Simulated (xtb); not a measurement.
## Calculation of the molecule and its ions, with input and output: SbAs2P

System: SbAs2P (PAsAsSb tetrahedron).
Method: GFN1-xTB (xtb 6.7.1).

The geometry was optimised with GFN1-xTB.

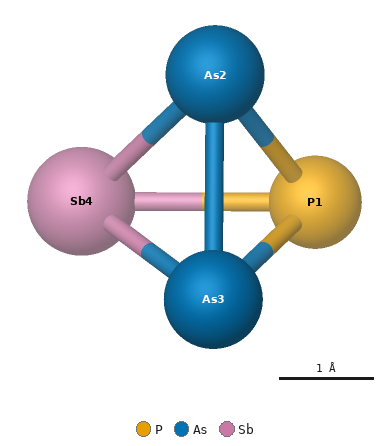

The input geometry (ball-and-stick view, seen at a tilt; atoms are numbered from 1 in the order of the input). Sticks mark near contacts. Bond lengths as drawn: As–As 2.41 Å, As–P 2.32 Å, As–Sb 2.57 Å and P–Sb 2.50 Å.

### The input (struc.xyz)
```
4

P     -1.235301     0.449539    -0.516867
As    -0.325379    -0.888957     1.139331
As     0.699118     1.202334     0.509704
Sb     0.861561    -0.762907    -1.132179
```

Launched with:
```bash
xtb struc.xyz --gfn 1 --vipea --acc 0.1 > run.log 2> xtb.err
```

### Output
```
* xtb version 6.7.1
   ID    Z sym.   atoms
    1   15 P      1
    2   33 As     2, 3
    3   51 Sb     4

           -------------------------------------------------
          |                Calculation Setup                |
           -------------------------------------------------

          program call               : xtb struc.xyz --gfn 1 --vipea --acc 0.1
          coordinate file            : struc.xyz
          omp threads                :                     1

           -------------------------------------------------
          |                 G F N 1 - x T B                 |
           -------------------------------------------------

      * Hamiltonian:
        H0-scaling (s, p, d)           1.850000    2.250000    2.000000
        zeta-weighting                 0.000000
      * Dispersion:
        s8                             2.400000
        a1                             0.630000
        a2                             5.000000
        s9                             0.000000
      * Repulsion:
        kExp                           1.500000
        rExp                           1.000000
      * Coulomb:
        alpha                          2.000000
        third order                    atomic
        anisotropic                    false
      * Halogen bond correction:
        rad-scale                      1.300000
        damping                        0.440000

          ...................................................
          :                      SETUP                      :
          :.................................................:
          :  # basis functions                  40          :
          :  # atomic orbitals                  36          :
          :  # shells                           12          :
          :  # electrons                        20          :
          :  # halogen bonds                     0          :
          :  max. iterations                   250          :
          :  Hamiltonian                  GFN1-xTB          :
          :  restarted?                      false          :
          :  GBSA solvation                  false          :
          :  PC potential                    false          :
          :  electronic temp.          300.0000000     K    :
          :  accuracy                    0.1000000          :
          :  -> integral cutoff          0.3500000E+02      :
          :  -> integral neglect         0.1000000E-08      :
          :  -> SCF convergence          0.1000000E-06 Eh   :
          :  -> wf. convergence          0.2000000E-05 e    :
          :  Broyden damping             0.4000000          :
          :  net charge                          0          :
          :  unpaired electrons                  0          :
          ...................................................

 iter      E             dE          RMSdq      gap      omega  full diag
   1     -9.8463826 -0.984638E+01  0.251E+00    3.10       0.0  T
   2     -9.4193661  0.427017E+00  0.808E+00    2.54       1.0  T
   3     -9.8681113 -0.448745E+00  0.280E+00    3.01       1.0  T
   4     -9.8329979  0.351135E-01  0.270E+00    2.96       1.0  T
   5     -9.9066120 -0.736142E-01  0.504E-01    3.16       1.0  T
   6     -9.9094752 -0.286314E-02  0.713E-02    3.16       1.0  T
   7     -9.9095029 -0.277818E-04  0.392E-02    3.16       1.3  T
   8     -9.9095081 -0.515591E-05  0.321E-02    3.16       1.6  T
   9     -9.9095176 -0.945047E-05  0.118E-03    3.17      42.4  T
  10     -9.9095176 -0.913050E-08  0.606E-04    3.17      82.5  T
  11     -9.9095176 -0.331876E-08  0.131E-05    3.17    3810.2  T
  12     -9.9095176 -0.162359E-11  0.837E-07    3.17   59708.0  T

   *** convergence criteria satisfied after 12 iterations ***

         #    Occupation            Energy/Eh            Energy/eV
      -------------------------------------------------------------
         1        2.0000           -0.8088112             -22.0089
       ...           ...                  ...                  ...
         4        2.0000           -0.6405605             -17.4305
         5        2.0000           -0.3824265             -10.4064
         6        2.0000           -0.3746382             -10.1944
         7        2.0000           -0.3726381             -10.1400
         8        2.0000           -0.3631277              -9.8812
         9        2.0000           -0.3419105              -9.3039
        10        2.0000           -0.3415475              -9.2940 (HOMO)
        11                         -0.2252310              -6.1288 (LUMO)
        12                         -0.2225453              -6.0558
        13                         -0.2220351              -6.0419
        14                         -0.1261196              -3.4319
        15                         -0.1215524              -3.3076
       ...                                ...                  ...
        36                          1.0338069              28.1313
      -------------------------------------------------------------
                  HL-Gap            0.1163165 Eh            3.1651 eV
             Fermi-level           -0.2833893 Eh           -7.7114 eV

 SCC (total)                   0 d,  0 h,  0 min,  0.013 sec
 SCC setup                      ...        0 min,  0.000 sec (  1.547%)
 Dispersion                     ...        0 min,  0.000 sec (  0.368%)
 classical contributions        ...        0 min,  0.000 sec (  0.171%)
 integral evaluation            ...        0 min,  0.004 sec ( 28.363%)
 iterations                     ...        0 min,  0.004 sec ( 33.513%)
 molecular gradient             ...        0 min,  0.004 sec ( 34.327%)
 printout                       ...        0 min,  0.000 sec (  1.514%)

         :::::::::::::::::::::::::::::::::::::::::::::::::::::
         ::                     SUMMARY                     ::
         :::::::::::::::::::::::::::::::::::::::::::::::::::::
         :: total energy              -9.893244796078 Eh    ::
         :: gradient norm              0.000023140429 Eh/a0 ::
         :: HOMO-LUMO gap              3.165133253049 eV    ::
         ::.................................................::
         :: SCC energy                -9.909517567128 Eh    ::
         :: -> electrostatic           0.002574014819 Eh    ::
         :: repulsion energy           0.019048998607 Eh    ::
         :: dispersion energy         -0.002776227557 Eh    ::
         :: halogen bond corr.         0.000000000000 Eh    ::
         :: add. restraining           0.000000000000 Eh    ::
         :: total charge               0.000000000000 e     ::
         :::::::::::::::::::::::::::::::::::::::::::::::::::::

           -------------------------------------------------
          |        vertical delta SCC IP calculation        |
           -------------------------------------------------

 iter      E             dE          RMSdq      gap      omega  full diag
   1     -9.4153360 -0.941534E+01  0.241E+00    3.17       0.0  T
   2     -9.3428433  0.724927E-01  0.324E+00    3.00       1.0  T
   3     -9.3950272 -0.521839E-01  0.165E+00    3.19       1.0  T
   4     -9.3831949  0.118323E-01  0.205E+00    3.04       1.0  T
   5     -9.4034385 -0.202436E-01  0.130E+00    3.10       1.0  T
   6     -9.4171849 -0.137463E-01  0.496E-01    3.17       1.0  T
   7     -9.4181154 -0.930518E-03  0.401E-01    3.17       1.0  T
   8     -9.4195069 -0.139148E-02  0.152E-02    3.17       3.3  T
   9     -9.4195067  0.186822E-06  0.163E-02    3.17       3.1  T
  10     -9.4195084 -0.175588E-05  0.710E-04    3.17      70.4  T
  11     -9.4195084 -0.543544E-08  0.258E-04    3.17     193.7  T
  12     -9.4195084 -0.351314E-09  0.933E-05    3.17     535.9  T
  13     -9.4195084 -0.821707E-10  0.268E-06    3.17   18684.6  T
  14     -9.4195084 -0.284217E-13  0.153E-06    3.17   32678.3  T
     SCC iter.                  ...        0 min,  0.004 sec
     gradient                   ...        0 min,  0.005 sec
------------------------------------------------------------------------
empirical IP shift (eV):    4.8455
delta SCC IP (eV):    8.4883
------------------------------------------------------------------------
           -------------------------------------------------
          |        vertical delta SCC EA calculation        |
           -------------------------------------------------

 iter      E             dE          RMSdq      gap      omega  full diag
   1     -9.9651273 -0.996513E+01  0.419E+00    0.07       0.0  T
   2     -9.4737599  0.491367E+00  0.753E+00    0.44       1.0  T
   3     -9.9529465 -0.479187E+00  0.329E+00    0.05       1.0  T
   4     -9.7120539  0.240893E+00  0.552E+00    0.37       1.0  T
   5     -9.7330279 -0.209740E-01  0.528E+00    0.34       1.0  T
   6     -9.9727535 -0.239726E+00  0.153E+00    0.03       1.0  T
   7     -9.9467340  0.260195E-01  0.173E+00    0.06       1.0  T
   8     -9.9634692 -0.167352E-01  0.139E+00    0.01       1.0  T
   9     -9.9712450 -0.777580E-02  0.118E+00    0.01       1.0  T
  10     -9.9835707 -0.123257E-01  0.566E-01    0.03       1.0  T
  11     -9.9870448 -0.347416E-02  0.189E-01    0.03       1.0  T
  12     -9.9872767 -0.231875E-03  0.109E-01    0.03       1.0  T
  13     -9.9873796 -0.102896E-03  0.199E-02    0.03       2.5  T
  14     -9.9873831 -0.345987E-05  0.298E-03    0.03      16.8  T
  15     -9.9873829  0.130800E-06  0.367E-03    0.03      13.6  T
  16     -9.9873830 -0.184241E-07  0.347E-03    0.03      14.4  T
  17     -9.9873831 -0.155865E-06  0.743E-05    0.03     672.8  T
  18     -9.9873831 -0.724931E-11  0.702E-05    0.03     712.2  T
  19     -9.9873831 -0.480966E-10  0.143E-05    0.03    3486.6  T
  20     -9.9873831 -0.233236E-11  0.357E-06    0.03   14012.1  T
     SCC iter.                  ...        0 min,  0.005 sec
     gradient                   ...        0 min,  0.005 sec
------------------------------------------------------------------------
empirical EA shift (eV):    4.8455
delta SCC EA (eV):   -2.7267
------------------------------------------------------------------------
           -------------------------------------------------
          |                Property Printout                |
           -------------------------------------------------

    * Orbital Energies and Occupations

         #    Occupation            Energy/Eh            Energy/eV
      -------------------------------------------------------------
         1        2.0000           -0.4993613             -13.5883
         2        2.0000           -0.3950375             -10.7495
         3        2.0000           -0.3404980              -9.2654
         4        2.0000           -0.3385315              -9.2119
         5        2.0000           -0.0898462              -2.4448
         6        2.0000           -0.0817761              -2.2252
         7        2.0000           -0.0811069              -2.2070
         8        2.0000           -0.0667157              -1.8154
         9        2.0000           -0.0467920              -1.2733
        10        2.0000           -0.0460078              -1.2519
        11        0.5879            0.0699276               1.9028 (HOMO)
        12        0.3296            0.0709398               1.9304 (LUMO)
        13        0.0825            0.0725535               1.9743
        14                          0.1660537               4.5186
        15                          0.1746972               4.7538
        16                          0.1808424               4.9210
        17                          0.2323675               6.3230
        18                          0.2409966               6.5579
        19                          0.2621719               7.1341
        20                          0.3087374               8.4012
        21                          0.3149936               8.5714
        22                          0.3355268               9.1301
       ...                                ...                  ...
        36                          1.3321901              36.2507
      -------------------------------------------------------------
                  HL-Gap            0.0010122 Eh            0.0275 eV
             Fermi-level            0.0411125 Eh            1.1187 eV

  Mulliken/CM5 charges         n(s)   n(p)   n(d)
     1P    -0.33356 -0.41256   1.856  3.387  0.090
     2As   -0.19717 -0.19333   1.901  3.079  0.218
     3As   -0.19717 -0.19332   1.901  3.079  0.218
     4Sb   -0.27210 -0.20079   1.973  2.962  0.337

Wiberg/Mayer (AO) data.
largest (>0.10) Wiberg bond orders for each atom

 ---------------------------------------------------------------------------
     #   Z sym  total        # sym  WBO       # sym  WBO       # sym  WBO
 ---------------------------------------------------------------------------
     1  15 P    3.070 --     3 As   1.048     2 As   1.048     4 Sb   0.975
     2  33 As   3.046 --     1 P    1.048     4 Sb   1.003     3 As   0.996
     3  33 As   3.046 --     1 P    1.048     4 Sb   1.003     2 As   0.996
     4  51 Sb   2.981 --     3 As   1.003     2 As   1.003     1 P    0.975
 ---------------------------------------------------------------------------

Topologies differ in total number of bonds
Writing topology from bond orders to xtbtopo.mol

 dipole moment from electron density (au)
     X       Y       Z
   0.7055  -0.3710  -0.0845  total (Debye):    2.037

           -------------------------------------------------
          | TOTAL ENERGY               -9.971110340475 Eh   |
          | GRADIENT NORM               0.059844288678 Eh/α |
          | HOMO-LUMO GAP               0.027544277912 eV   |
           -------------------------------------------------

------------------------------------------------------------------------
------------------------------------------------------------------------
 total:
 *  cpu-time:     0 d,  0 h,  0 min,  0.048 sec
 * ratio c/w:     0.988 speedup
 SCF:
 *  cpu-time:     0 d,  0 h,  0 min,  0.038 sec
 * ratio c/w:     0.987 speedup
```

### Results in brief

- outcome: converged
- electrons treated: 20
- total energy: −9.893245 hartree
- dispersion energy: −0.002776 hartree
- basis functions: 40
- hardware: 1 thread of Intel Xeon @ 2.70GHz, 189 GiB of memory available, shared host
- peak memory: 0.072 GiB

### Notes

Settings chosen away from the usual ones: method = gfn1-xtb; task = vipea; x = {"accuracy": 0.1}; geo = {"prev": "A"}.
